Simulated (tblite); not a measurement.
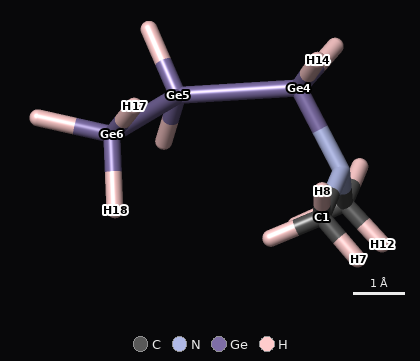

The structure (stick view, seen at a tilt; atoms are numbered from 1 in the order of the input). Sticks mark near contacts. Bond lengths as drawn: C–H 1.09 to 1.10 Å, C–N 1.45 Å, Ge–Ge 2.38 to 2.42 Å, Ge–H 1.50 to 1.52 Å and Ge–N 1.84 Å.

## C$_{2}$H$_{13}$Ge$_{3}$N: frequency calculation

- system: C$_{2}$H$_{13}$Ge$_{3}$N, SMILES C[N](C)[GeH2][GeH2][GeH3]
- method: GFN2-xTB harmonic vibrations, gas phase (tblite 0.8.0)

## Log
```
mode    cm-1     km/mol
  1     -18.9      0.10
  2      33.9      1.11
  3      51.3      0.13
  4      59.2      0.61
  5      63.3      0.92
  6     202.8      8.06
  7     211.6      4.99
  8     231.3      0.24
  9     251.5      3.99
 10     253.2      6.55
 11     273.2      0.23
 12     299.6      7.74
 13     344.2     34.62
 14     362.1     37.23
 15     393.0     11.15
 16     405.0     30.00
 17     527.4    131.14
 18     564.5    880.44
 19     596.0     11.35
 20     637.0     94.42
 21     692.1    185.17
 22     790.3    422.02
 23     802.0    370.77
 24     861.1    149.79
 25     869.4    121.64
 26     874.4    138.43
 27     970.1     48.22
 28    1047.2      0.08
 29    1086.2      1.05
 30    1131.8     14.81
 31    1186.5     43.87
 32    1231.1      9.82
 33    1412.0      0.03
 34    1420.0      0.74
 35    1473.0      3.44
 36    1481.1      8.24
 37    1496.9      5.87
 38    1504.0      5.07
 39    1830.4    152.98
 40    1858.3    500.07
 41    1911.3    313.30
 42    1917.1    364.92
 43    1936.1    688.87
 44    2008.9    605.21
 45    2013.1    607.00
 46    2813.8     81.27
 47    2844.2     78.78
 48    2956.3     22.28
 49    2959.8     90.36
 50    2983.0     38.44
 51    2990.9     30.30
```

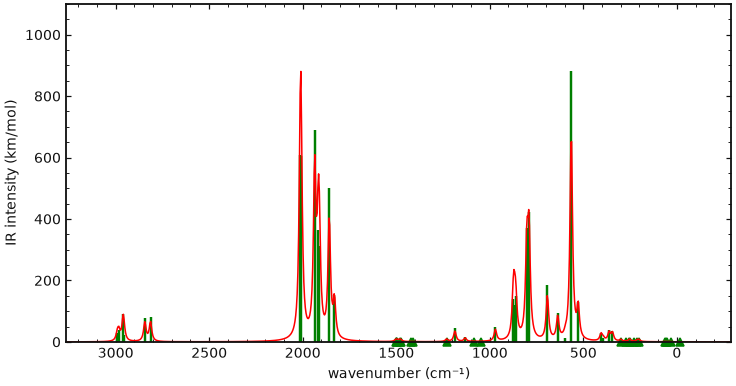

Harmonic infrared spectrum, unscaled: sticks (degenerate modes added up, dark ones marked on the axis) with a Lorentzian envelope of 16 cm⁻¹ full width, scaled to the tallest stick; imaginary modes are drawn at negative wavenumbers. 51 modes from 19i to 2991 cm⁻¹, 1 imaginary beyond 8i (19i cm⁻¹): not a clean minimum; so soft a mode can be a shallow saddle, an incomplete relaxation or noise of the force constants. The strongest line is at 564 cm⁻¹ (880 km/mol).

This output came from the following input.

## Input file
```
{"job": {"kind": "ir", "xc": "GFN2-xTB", "basis": "xTB"}, "charge": 0, "multiplicity": 1}
C     -1.191139    -0.210804    -1.574318
N     -1.653815     0.473204    -0.387476
C     -2.458488    -0.395801     0.443297
Ge    -0.376832     1.475204     0.480445
Ge     1.461261     0.159441     1.345009
Ge     3.076903    -0.607168    -0.226863
H     -2.046653    -0.574347    -2.148655
H     -0.627757     0.489930    -2.191559
H     -0.544907    -1.073269    -1.341847
H     -1.910044    -1.289781     0.775668
H     -2.788498     0.158982     1.321600
H     -3.338839    -0.724952    -0.114364
H     -1.151238     2.231065     1.536094
H      0.051690     2.475308    -0.571436
H      0.901306    -1.051813     2.067356
H      2.160069     0.869182     2.483015
H      3.433793     0.423501    -1.258947
H      2.608329    -1.792231    -1.021601
H      4.385053    -1.026399     0.377122
```

The first line tells a small driver script what to run in tblite; the rest is the geometry in Å.

Launch command:
```bash
OMP_NUM_THREADS=1 python <driver script> task.json out
```

## Key numbers

| quantity | value |
| --- | --- |
| outcome | converged |
| total energy | −533.7791 eV |
| zero-point energy | 81.6460 kcal/mol |
| hardware | 1 CPU thread, shared host |
| wall time | 0.74 s |
| peak memory | 0.18 GiB |

Hardware: one thread of Intel Xeon 6975P-C. The machine was shared with other jobs.
